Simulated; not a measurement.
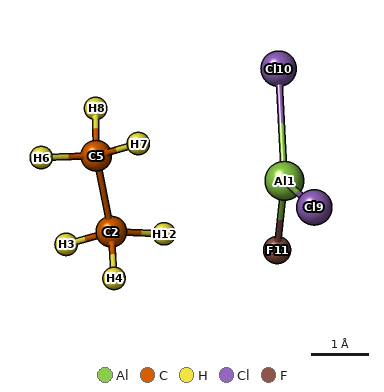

C₂H₆AlCl₂F, before the relaxation. The picture is a ball-and-stick view, seen at a tilt.

The run was meant to prepare an end point of a later path (reaction) calculation, from a guessed geometry; whether the relaxed structure still is that end point isn't judged here.

Computed with an electronic-structure code, RHF/6-31G*.

The input:
```yaml
crystal:
  periodic: [false, false, false]
  atoms:
    - { symbol: Al, position_ang: [-0.038008, -0.414029, -0.411376] }
    - { symbol: C, position_ang: [0.129178, -0.27618, 2.755914] }
    - { symbol: H, position_ang: [-0.500701, -0.594983, 3.584786] }
    - { symbol: H, position_ang: [1.137969, -0.636701, 2.947262] }
    - { symbol: C, position_ang: [0.103771, 1.249581, 2.61249] }
    - { symbol: H, position_ang: [0.420502, 1.711575, 3.541234] }
    - { symbol: H, position_ang: [0.782108, 1.603705, 1.837497] }
    - { symbol: H, position_ang: [-0.893121, 1.616101, 2.383374] }
    - { symbol: Cl, position_ang: [1.96692, -0.008033, -0.789584] }
    - { symbol: Cl, position_ang: [-1.534758, 0.949335, -0.889829] }
    - { symbol: F, position_ang: [-0.48345, -1.936726, 0.077708] }
    - { symbol: H, position_ang: [-0.249709, -0.833344, 1.885724] }
basis:
  gaussian: { orbitals: "6-31G*" }
hamiltonian:
  xc: hf
relax:
  f_tol: 0.03
  max_steps: 50
```

Command:
```bash
dft run input.yaml --threads 2 --pin off --max-ram 3072MiB --backend cpu --events-out ev --progress --plain --runs-dir out
```

Q: What does the optimiser find from here?

A: The atom that moves furthest after the best rigid fit is H12 (0.97 Å). Largest moves by element: H 0.97 Å, Cl 0.67 Å, F 0.59 Å, Al 0.58 Å, C 0.57 Å. Among the contacts that change: Al1–H12 2.345 → 3.741 Å, Al1–F11 1.660 → 1.624 Å, C2–H12 1.101 → 1.085 Å, C2–C5 1.533 → 1.528 Å. Among the angles between lasting bonds that change: C5–C2–H12 115.1° → 111.1°, H3–C2–H12 104.7° → 107.9°. After 27 accepted moves (32 points after the start) the energy has fallen by 16.7 kJ/mol. The largest force component goes from 0.93 to 0.023 eV/Å. The line search rejected the trial steps at points 4, 9, 15, 22, 30 of the run, counted from 0.

Final geometry:

```xyz
12

Al   -0.1224   -0.0331   -0.8364
C     0.2196   -0.3556    3.3146
H    -0.5322   -0.3873    4.0966
H     1.1942   -0.4097    3.7887
C     0.0845    0.9188    2.4829
H     0.1924    1.8100    3.0920
H     0.8611    0.9719    1.7193
H    -0.8908    0.9766    2.0055
Cl    1.8762    0.1588   -1.3671
Cl   -1.5232    1.3960   -1.3908
F    -0.6150   -1.3764   -0.0682
H     0.0963   -1.2395    2.6981
```

After the run, drawn alike:

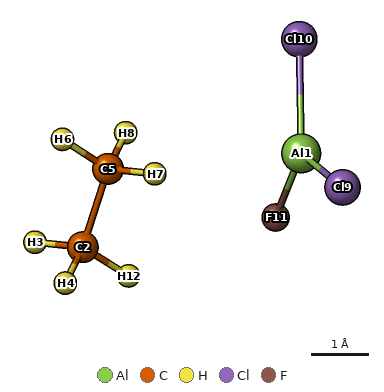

Limits of the set-up: Hartree-Fock leaves out electron correlation.

Run time: the run behind this (12 atoms in its input) took 59 s of wall time on 2 threads of Arm Neoverse V2, with a peak memory of 0.27 GiB. The host was shared with other jobs. The program was a development build.
